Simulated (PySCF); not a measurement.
# C4H12NPSi2: what the fields show

```xyz
20

C     1.8223   -1.5925    0.2716
C     1.7957   -0.2677    0.1459
N     1.0254    0.4938   -0.7036
C     0.6470    1.8126   -0.2389
Si   -0.9615    1.6684    0.8305
Si   -1.6468   -0.2034   -0.3868
P    -1.8550   -2.2393    0.5370
C    -0.0296   -0.1367   -1.4624
H     1.1636   -2.2582   -0.2588
H     2.5428   -2.0568    0.9194
H     2.4879    0.3326    0.7246
H     0.4664    2.4418   -1.1158
H     1.4826    2.2520    0.3049
H    -1.7283    2.9138    0.7549
H    -0.5837    1.4570    2.2342
H    -2.8114   -0.0718   -1.2827
H    -2.9512   -1.8896    1.3058
H    -0.9732   -2.0160    1.5772
H    -0.2092    0.4793   -2.3482
H     0.3111   -1.1087   -1.8117
```

Geometry: GFN2-xTB.

The calculation used PBE0/pcSseg-1, SCF density, gas phase, non-relativistic (PySCF 2.14.0).

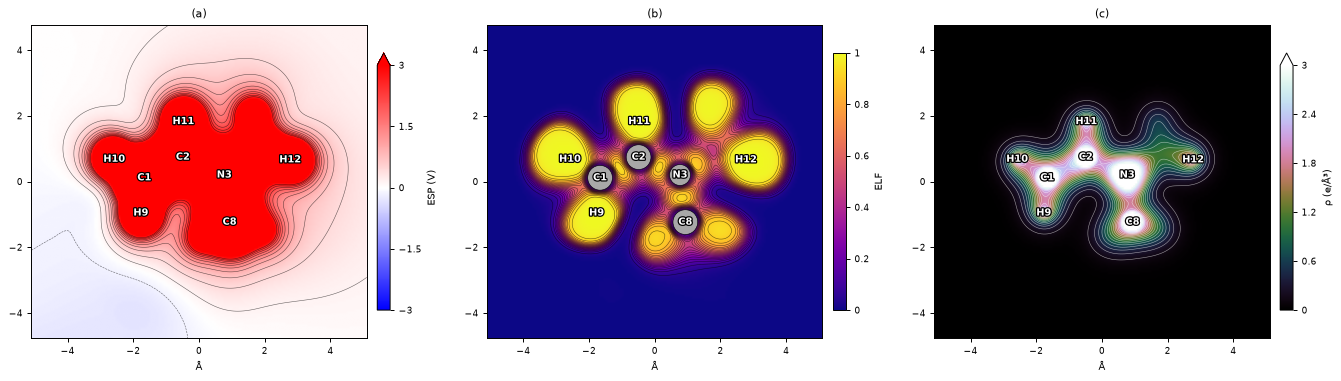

Figure 1. (a) molecular electrostatic potential; (b) electron localisation function; (c) total electron density on the plane of atoms C2, C1 and H10. Grey discs cover the atomic cores in the ELF map.

Q: Interpret the plot.

A: The section cuts through C, N and H sites. C–C (1.33 Å): ρ is about 2.3 e/Å³ halfway; the ELF peaks at about 0.95 between the atoms (a multiple bond). C–N (1.38 Å): the density is about 2.2 e/Å³ at the midpoint; the ELF peaks at about 0.90 between the atoms (a covalent bond). C–H (1.07 Å): ρ is about 2 e/Å³ halfway; the ELF climbs to about 1 towards the hydrogen, as it does in any bond to H: an ordinary covalent bond to hydrogen. C–N (1.44 Å): ρ is about 1.9 e/Å³ halfway; the ELF peaks at about 0.90 between the atoms, as expected for a shared electron pair. In this plane, outside the dense part of the molecule, the potential is most negative (−0.3 V) near P7, which lies off the plane.

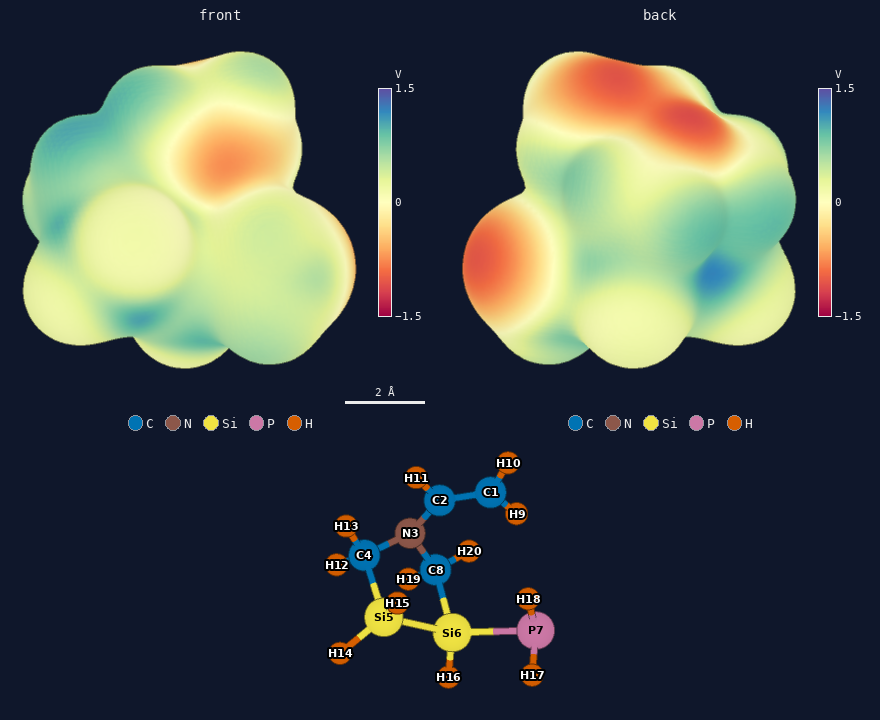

Figure 2. The molecular electrostatic potential painted on the density surface at 0.002 e/bohr³, seen from the front and from behind; the colour scale runs from red (negative) to blue (positive). The bare structure is drawn below in the same view.

Q: Which sites attract a positive test charge, and which a negative one?

A: A positive charge is drawn to the negative regions and a negative charge to the positive ones. The most negative region (about −1.0 V) lies over C1, C2, N3 and P7, the most positive (about +1.1 V) over Si5 and Si6.

The PBE0/pcSseg-1 NMR shielding run behind this (20 atoms in its input) took 1.7 min (wall time) on one thread of Arm Neoverse N1, with a peak memory of 0.93 GiB. The host was shared with other jobs, which can slow a run.
